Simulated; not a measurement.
Run report: DySb, single-point calculation

DySb (2 atoms in the cell), computed with DFT LDA+U, scalar-relativistic, plane waves, PAW, Ueff = 4 eV on Dy f, no spin polarisation.

It belongs to a series of runs on one base structure; here: no spin polarisation. Figures and captions count atoms from 1; the log counts them from 0 in places.

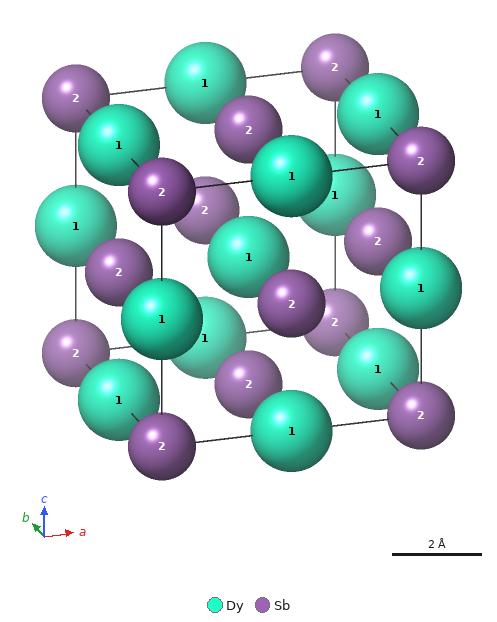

**Figure 1.** The structure (spheres-only view of the cell 4 times as large as that of the calculation, set on its symmetry axes, seen at an oblique angle; atoms are numbered from 1 in the order of the input). An atom can appear more than once, as a periodic image.

**Summary**

| quantity | value |
| --- | --- |
| outcome | converged |
| space group (tolerance 0.01 Å) | Fm-3m (225) |
| electrons treated | 35 |
| free energy | −16720.4404 eV |
| Fermi energy | 10.565 eV |
| gap on the k-point mesh | none (metallic) |
| pressure | −1.51 GPa |
| largest force (length of the vector) | under 0.001 eV/Å |
| hardware | 4 threads of Arm Neoverse V1, 24 GiB of memory available, shared host |
| wall time | 3.1 s (CPU time 10 s) |
| peak memory | 0.4 GiB |

**Notes**

The f shell of Dy is treated without spin polarisation or localised f states, so volume, moduli and energies can differ much from those of the real material. DFT+U on an f shell has many self-consistent states, and spin–orbit coupling is left out here.

**Input**
```yaml
crystal:
  lattice:
    - [0.0, 3.0764993679, 3.0764993679]
    - [3.0764993679, 0.0, 3.0764993679]
    - [3.0764993679, 3.0764993679, 0.0]
  atoms:
    - { symbol: Dy, position: [0.5, 0.5, 0.5] }
    - { symbol: Sb, position: [0.0, 0.0, 0.0] }
basis:
  ecutwfc: 420
  ecutrho_ratio: 4
kpoints:
  mp_grid: { grid: [8, 8, 8] }
hamiltonian:
  xc: lda
  hubbard: { sites: [{ species: Dy, l: f, u_eff: 4.0 }] }
scf:
  occupations: { method: gaussian, width: 0.05 }
output:
  forces: true
  stress: true
  eigenvalues: true
  populations: true
  hubbard: { sites: [{ species: Dy, l: f }] }
```

Launch command:
```bash
dft run input.yaml --threads 4 --pin off --max-ram 9216MiB --backend cpu --events-out ev --progress --plain --runs-dir out
```

**Log**
```
Dy: projections on atomic orbitals take those of the free atom [Kr 4d10] 4f10 5s2 5p6 5d0 6s2, of charge +0.00 (hamiltonian.pseudopotentials.projection_atoms); the dataset's partial waves leave at most 3.1e-4 of an orbital's norm unspanned inside its sphere
Sb: projections on atomic orbitals take those of the free atom [Kr] 4d10 5s2 5p3, of charge +0.00 (hamiltonian.pseudopotentials.projection_atoms); the dataset's partial waves leave at most 3.6e-6 of an orbital's norm unspanned inside its sphere
band count auto-derived: 23, from the close of a first SCF at 22 (N_el = 35.0; filled up to band 18; 22 by the electrons, moments and atoms)
Engine: dft, aarch64-unknown-linux-gnu
Pseudopotentials: kind: paw
Pseudopotential: Dy, paw, valence charge 20, recommended cutoff 420 eV (normal), Dy.paw
Pseudopotential: Sb, paw, valence charge 15, recommended cutoff 420 eV (normal), Sb.paw
Functional definition: SPW92
  exchange = slater_x
  correlation = pw_c
Crystal: 2 atoms, lattice volume = 58.237 Å³
Basis set: ecut = 420 eV, 1139 PW (Γ)
Bands: 22, of which v1, the nominal top of the filled ones, is band 18 counted from 1 (17 counted from 0)
Symmetry: 48 space group operations
Space group: Fm-3m (ITA 225), of the structure as read, at distance tolerance 3.9e-5 Å
k-points: 29 of 512
Non-local potential: Dy, projectors of the file, l = 0: 3, l = 1: 2, l = 2: 2, l = 3: 3
Non-local potential: Sb, projectors of the file, l = 0: 2, l = 1: 2, l = 2: 2, l = 3: 2
PAW form: soft (Blöchl's): semilocal exchange-correlation on the pseudo side does not see the compensation charge
PAW frozen core: Dy, regenerated for the run's functional, and the local potential with it (the file was generated under x = pbe(κ = 0.804, μ = 0.2195149727645171), c = pbe(β = 0.06672455060314922))
PAW frozen core: Sb, regenerated for the run's functional, and the local potential with it (the file was generated under x = pbe(κ = 0.804, μ = 0.2195149727645171), c = pbe(β = 0.06672455060314922))
PAW one-centre angular grid: Dy, 590 points (default); XC on 64 Gauss nodes
PAW one-centre angular grid: Sb, 590 points (default); XC on 64 Gauss nodes
Initial density: superposition of atomic densities (chi_scale 0.1, normalization cell, long waves kept (reshape's long-wave potential 0.00 eV rms))
Initial wavefunctions: pseudopotential atomic-orbital guess
Functional: x = slater, c = lda
SCF iter   1: F=—  HF=-16728.877372 eV  |F-HF|=—  |Δ(HF+E_count)|=         —  Δρ=6.16e-1  dr2=2.06e2  ethr=3.10e-3  ⟨swp⟩=5.8  Hψ=2855  notcnv=0
preconditioner: auto → Kerker (q_TF=auto, 2.506 Å⁻¹)  [metal: Δε(μ)=0.039 eV  Ē_g=14.463 eV  σ=0.050 eV  W_gap=0.37  n_scr=14 (ndim 8)  ℏωp=28.0 eV  f_vac=0.000  D(μ)=1.72/eV (n_scr^D=14)]
SCF iter   2: F=—  HF=-16900.254083 eV  |F-HF|=—  |Δ(HF+E_count)|=    1.71e2  Δρ=1.53e0  dr2=1.10e3  ethr=3.10e-3  ⟨swp⟩=9.3  Hψ=2668  notcnv=0  defer=26  recentre
preconditioner: auto → none  [insulator: Δε(μ)=0.136 eV  Ē_g=12.619 eV  σ=0.050 eV  W_gap=0.58  n_scr=14 (ndim 8)  ℏωp=23.3 eV  f_vac=0.000  D(μ)=2.14/eV (n_scr^D=14)  ε∞_Penn≈4.4]
SCF iter   3: F=—  HF=-16730.749260 eV  |F-HF|=—  |Δ(HF+E_count)|=    1.70e2  Δρ=6.81e-1  dr2=2.14e2  ethr=3.10e-3  ⟨swp⟩=5.4  Hψ=2379  notcnv=0  defer=10
SCF iter   4: F=—  HF=-16720.577998 eV  |F-HF|=—  |Δ(HF+E_count)|=    1.02e1  Δρ=1.90e-1  dr2=1.61e1  ethr=3.10e-3  ⟨swp⟩=4.1  Hψ=1827  notcnv=0  defer=1
SCF iter   5: F=—  HF=-16740.041962 eV  |F-HF|=—  |Δ(HF+E_count)|=    1.95e1  Δρ=9.93e-1  dr2=4.36e2  ethr=3.10e-3  ⟨swp⟩=6.2  Hψ=1997  notcnv=0  defer=2  recentre
SCF iter   6: F=—  HF=-16719.533447 eV  |F-HF|=—  |Δ(HF+E_count)|=    2.05e1  Δρ=1.55e-1  dr2=1.28e1  ethr=3.10e-3  ⟨swp⟩=5.0  Hψ=2253  notcnv=0
SCF iter   7: F=—  HF=-16720.000735 eV  |F-HF|=—  |Δ(HF+E_count)|=   4.67e-1  Δρ=2.82e-2  dr2=6.66e-1  ethr=3.10e-3  ⟨swp⟩=3.8  Hψ=1485  notcnv=0  defer=8
SCF iter   8: F=—  HF=-16720.104409 eV  |F-HF|=—  |Δ(HF+E_count)|=   1.04e-1  Δρ=6.82e-2  dr2=3.25e0  ethr=1.90e-3  ⟨swp⟩=2.9  Hψ=1155  notcnv=0  defer=9  recentre
SCF iter   9: F=—  HF=-16720.285167 eV  |F-HF|=—  |Δ(HF+E_count)|=   1.81e-1  Δρ=8.39e-2  dr2=4.22e0  ethr=1.90e-3  ⟨swp⟩=3.0  Hψ=960  notcnv=0  defer=10
SCF iter  10: F=—  HF=-16720.356776 eV  |F-HF|=—  |Δ(HF+E_count)|=   7.16e-2  Δρ=5.12e-2  dr2=2.27e0  ethr=1.90e-3  ⟨swp⟩=2.8  Hψ=973  notcnv=0  defer=10
SCF iter  11: F=—  HF=-16720.537332 eV  |F-HF|=—  |Δ(HF+E_count)|=   1.81e-1  Δρ=1.23e-1  dr2=6.43e0  ethr=1.90e-3  ⟨swp⟩=3.5  Hψ=1307  notcnv=0  defer=8  recentre
SCF iter  12: F=—  HF=-16720.541691 eV  |F-HF|=—  |Δ(HF+E_count)|=   4.36e-3  Δρ=4.53e-2  dr2=1.52e0  ethr=1.90e-3  ⟨swp⟩=3.1  Hψ=1391  notcnv=0  defer=10
SCF iter  13: F=—  HF=-16720.484353 eV  |F-HF|=—  |Δ(HF+E_count)|=   5.73e-2  Δρ=3.96e-2  dr2=9.30e-1  ethr=1.90e-3  ⟨swp⟩=2.0  Hψ=947  notcnv=0  defer=9
SCF iter  14: F=—  HF=-16720.439900 eV  |F-HF|=—  |Δ(HF+E_count)|=   4.45e-2  Δρ=1.33e-2  dr2=9.61e-2  ethr=1.90e-3  ⟨swp⟩=2.0  Hψ=699  notcnv=0  defer=9
SCF iter  15: F=—  HF=-16720.440674 eV  |F-HF|=—  |Δ(HF+E_count)|=   7.75e-4  Δρ=3.72e-3  dr2=8.13e-3  ethr=2.75e-4  ⟨swp⟩=3.0  Hψ=1003  notcnv=0  defer=9
SCF iter  16: F=—  HF=-16720.440592 eV  |F-HF|=—  |Δ(HF+E_count)|=   8.18e-5  Δρ=2.95e-3  dr2=4.72e-3  ethr=2.32e-5  ⟨swp⟩=1.9  Hψ=655  notcnv=0  defer=9
SCF iter  17: F=—  HF=-16720.440530 eV  |F-HF|=—  |Δ(HF+E_count)|=   6.25e-5  Δρ=2.39e-3  dr2=2.82e-3  ethr=1.35e-5  ⟨swp⟩=1.0  Hψ=629  notcnv=0  defer=9
SCF iter  18: F=—  HF=-16720.440414 eV  |F-HF|=—  |Δ(HF+E_count)|=   1.16e-4  Δρ=7.46e-5  dr2=2.47e-6  ethr=8.05e-6  ⟨swp⟩=1.0  Hψ=630  notcnv=0  defer=9
SCF iter  19: F=—  HF=-16720.440417 eV  |F-HF|=—  |Δ(HF+E_count)|=   3.81e-6  Δρ=2.32e-5  dr2=2.40e-7  ethr=7.05e-9  ⟨swp⟩=2.9  Hψ=1320  notcnv=0  defer=9
SCF iter  20: F=—  HF=-16720.440417 eV  |F-HF|=—  |Δ(HF+E_count)|=   2.60e-8  Δρ=3.10e-5  dr2=5.34e-7  ethr=2.86e-10  ⟨swp⟩=8.3  Hψ=3474  notcnv=0
SCF iter  21: F=-16720.440417 eV  HF=-16720.440417 eV  |F-HF|=8.08e-10  |Δ(HF+E_count)|=   2.41e-8  Δρ=8.48e-7  dr2=9.73e-10  ethr=2.86e-10  ⟨swp⟩=3.2  Hψ=2182  notcnv=0
SCF 1, on 22 bands, converged in 21 iterations: F = -16720.440417 eV; the run's SCF on all bands comes behind
  greatest PAW one-centre occupation: 0.998 electrons in one spin orbital (limit 2), on the Sb atom at site 1 (counted from 0), in its partial waves of l = 2
The result of the SCF on 22 bands, without a stress, told ahead of the SCF on all bands, whose result is the run's:
SCF converged after 21 iterations
Free energy (F): -16720.440417 eV
Harris-Foulkes:  -16720.440417 eV  (|F-HF|=8.08e-10)
Internal energy: -16720.409333 eV  (E = F + TS)
E sigma→0 (E₀):  -16720.424875 eV
Entropy (-TS):   -0.031085 eV (-15.542 meV/atom)
Fermi energy:    10.564641 eV
--- Per-component energies (eV) ---
  E_band       = -146.513754
  E_kinetic    = 573.536096
  E_local      = -5086.190900  (includes V_loc(G=0)·N_el)
  E_nonlocal   = 1174.884694
  E_hartree    = 2183.696151
  E_xc         = -317.206006
  E_vxc        = -304.575978  (∫ρ·V_xc dr)
  E_hubbard    = 3.044890  (on-site DFT+U / exact-exchange correction)
  E_vhub       = -13.484031  (the Hubbard potential's part of the band-sum identity)
  E_paw        = -11136.169004  (= ΣΔE_a)
  E_vpaw       = -858.074935  (= ΣTr[D̂ρ^β])
  E_aug_tail   = -0.000006  (compensation charges beyond the density's cutoff)
  E_ewald      = -4118.138592
  E_core_change = 2.133344  (= ΣΔE_core)
  E_smearing   = -0.031085  (= −TS)
  E_closure    = 0.000000  (closes the sum)
  Σ components = -16720.440417   (vs F -16720.440417, Δ=0.00e0)
--- Forces (eV/Å), atoms counted from 1 ---
  atom   1  Dy     0.00000000    -0.00000000    -0.00000000
  atom   2  Sb    -0.00000000     0.00000000     0.00000000
  max |Σ_I F_I| component: 9.41e-29 eV/Å
--- Band table (eV; the first three rows and the last of 29) ---
  k-point 0: bands = ["-33.5358", "-17.0778", "-17.0778", "-17.0454", "-17.0454", "-17.0454", "-9.8141", "-9.8141", "-9.8141", "1.0694", "9.5569", "9.5569", "9.5569", "10.5674", "10.5674", "10.5674", "12.3388", "12.3388", "12.3388", "12.3610", "12.9700", "12.9700"]
  k-point 1: bands = ["-33.5351", "-17.0787", "-17.0787", "-17.0453", "-17.0450", "-17.0450", "-9.8392", "-9.8131", "-9.8131", "1.2463", "9.4234", "9.5578", "9.5578", "10.5540", "10.5540", "10.5680", "11.0673", "11.5575", "11.5575", "12.3611", "13.2966", "13.2966"]
  k-point 2: bands = ["-33.5335", "-17.0808", "-17.0808", "-17.0451", "-17.0439", "-17.0439", "-9.8986", "-9.8108", "-9.8108", "1.7238", "8.6456", "9.5614", "9.5614", "10.0958", "10.5253", "10.5253", "10.5693", "10.6582", "10.6582", "12.3745", "13.6451", "13.9218"]
  k-point 28: bands = ["-33.5301", "-17.0804", "-17.0754", "-17.0436", "-17.0436", "-17.0395", "-9.9046", "-9.9046", "-9.8607", "2.4550", "8.9083", "8.9726", "8.9726", "9.8467", "9.8467", "9.8834", "10.5098", "10.5098", "10.6538", "12.4315", "14.3393", "14.3393"]
Bands: 23, of which v1, the nominal top of the filled ones, is band 18 counted from 1 (17 counted from 0)
Initial density: handed on by an earlier stage of this run
iter 1 solved again at ethr=1.26e-7 eV; its pass at ethr=3.10e-3 eV (dr2=4.42e-5 eV) is discarded
SCF iter   1: F=—  HF=-16720.440417 eV  |F-HF|=—  |Δ(HF+E_count)|=         —  Δρ=3.65e-6  dr2=8.87e-9  ethr=1.26e-7  ⟨swp⟩=3.2  Hψ=4863  notcnv=0
eigensolver tolerance schedule: the retry pair's looser diagonalisation over-reported the residual by 4982.28 of it (diagonalisation noise at 0.25 of the residual, at the tolerance the schedule requests for it); recorded, not acted on — ethr = c·dr2/N_el stays at c = 1.0e-1
preconditioner: auto → Kerker (q_TF=auto, 2.506 Å⁻¹)  [metal: Δε(μ)=0.004 eV  Ē_g=15.464 eV  σ=0.050 eV  W_gap=0.04  n_scr=14 (ndim 8)  ℏωp=28.0 eV  f_vac=0.000  D(μ)=24.87/eV (n_scr^D=644)]
SCF iter   2: F=—  HF=-16720.440417 eV  |F-HF|=—  |Δ(HF+E_count)|=   2.81e-8  Δρ=2.05e-5  dr2=2.03e-7  ethr=2.53e-11  ⟨swp⟩=7.8  Hψ=3299  notcnv=0
SCF iter   3: F=-16720.440417 eV  HF=-16720.440417 eV  |F-HF|=2.26e-10  |Δ(HF+E_count)|=   1.19e-8  Δρ=4.69e-7  dr2=2.10e-10  ethr=2.53e-11  ⟨swp⟩=2.0  Hψ=2135  notcnv=0
SCF 2 converged in 3 iterations: F = -16720.440417 eV  dr2 = 2.10e-10
```

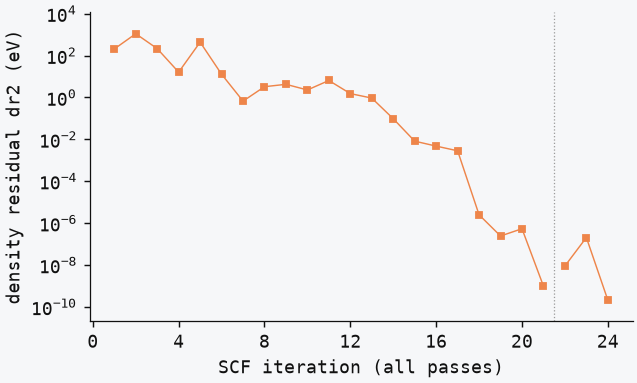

**Figure 2.** Convergence of the self-consistent field: density residual dr2 against the SCF iteration. The dotted line parts a first SCF on fewer bands from the closing SCF on all bands, which starts from the first one's density. The passes take 21 and 3 iterations.

```
SCF converged after 24 iterations (21 of them on 22 bands)
Free energy (F): -16720.440417 eV
Harris-Foulkes:  -16720.440417 eV  (|F-HF|=2.26e-10)
Internal energy: -16720.409333 eV  (E = F + TS)
E sigma→0 (E₀):  -16720.424875 eV
Entropy (-TS):   -0.031085 eV (-15.542 meV/atom)
Fermi energy:    10.564642 eV
--- Per-component energies (eV) ---
  E_band       = -146.513835
  E_kinetic    = 573.536061
  E_local      = -5086.190118  (includes V_loc(G=0)·N_el)
  E_nonlocal   = 1174.884517
  E_hartree    = 2183.695517
  E_xc         = -317.206025
  E_vxc        = -304.576001  (∫ρ·V_xc dr)
  E_hubbard    = 3.044894  (on-site DFT+U / exact-exchange correction)
  E_vhub       = -13.484030  (the Hubbard potential's part of the band-sum identity)
  E_paw        = -11136.168926  (= ΣΔE_a)
  E_vpaw       = -858.075073  (= ΣTr[D̂ρ^β])
  E_aug_tail   = -0.000006  (compensation charges beyond the density's cutoff)
  E_ewald      = -4118.138592
  E_core_change = 2.133344  (= ΣΔE_core)
  E_smearing   = -0.031085  (= −TS)
  E_closure    = 0.000000  (closes the sum)
  Σ components = -16720.440417   (vs F -16720.440417, Δ=0.00e0)
--- Forces (eV/Å), atoms counted from 1 ---
  atom   1  Dy     0.00000000    -0.00000000     0.00000000
  atom   2  Sb    -0.00000000     0.00000000    -0.00000000
  max |Σ_I F_I| component: 5.84e-29 eV/Å
--- Stress (GPa, compression-positive) ---
       -1.514746      -0.000000      -0.000000
       -0.000000      -1.514746       0.000000
       -0.000000       0.000000      -1.514746
  P = ⅓ Tr σ = -1.5147 GPa (-15.147 kbar)
--- Band table (eV; the first three rows and the last of 29) ---
  k-point 0: bands = ["-33.5358", "-17.0779", "-17.0779", "-17.0455", "-17.0455", "-17.0455", "-9.8141", "-9.8141", "-9.8141", "1.0694", "9.5569", "9.5569", "9.5569", "10.5674", "10.5674", "10.5674", "12.3388", "12.3388", "12.3388", "12.3610", "12.9700", "12.9700", "12.9700"]
  k-point 1: bands = ["-33.5351", "-17.0787", "-17.0787", "-17.0454", "-17.0450", "-17.0450", "-9.8392", "-9.8131", "-9.8131", "1.2463", "9.4234", "9.5579", "9.5579", "10.5540", "10.5540", "10.5680", "11.0673", "11.5575", "11.5575", "12.3611", "13.2966", "13.2966", "13.3923"]
  k-point 2: bands = ["-33.5335", "-17.0808", "-17.0808", "-17.0451", "-17.0440", "-17.0440", "-9.8986", "-9.8108", "-9.8108", "1.7238", "8.6456", "9.5614", "9.5614", "10.0958", "10.5253", "10.5253", "10.5693", "10.6582", "10.6582", "12.3745", "13.6451", "13.9218", "13.9218"]
  k-point 28: bands = ["-33.5301", "-17.0804", "-17.0754", "-17.0436", "-17.0436", "-17.0396", "-9.9046", "-9.9046", "-9.8607", "2.4550", "8.9083", "8.9726", "8.9726", "9.8467", "9.8467", "9.8834", "10.5098", "10.5098", "10.6538", "12.4315", "14.3393", "14.3393", "14.8144"]
Occupation matrices written to [file]
--- Löwdin populations: 2 sites ---
  site symbol       q [e]
     0     Dy     20.2092
     1     Sb     14.7605
  spilling = 0.000864 (of n_electrons = 35.000000)
--- Occupation matrices: 1 shell (run DFT+U table (all-electron-ortho-atomic); ε = 6.66e-5) ---
  Dy0 f_4F: site group Oh (m-3m)
  Dy0 f_4F -      Tr n = 4.8935  λ = 0.001 0.661 0.661 0.661 0.970 0.970 0.970  [xyz 1.00 (A2u 1.00) A2u(1.00) | 3× z(x2-y2) 0.33 (T2u 1.00) T2u(1.00) | 3× z3 0.33 (T1u 1.00) T1u(1.00)]
  Tr n, λ and their labels are of the run-group-symmetrised matrices; stabiliser: 96 of 96 elements of G0×{1,Θ} (closed), max defect 4.5e-15 at τ = 1.4e-5
```
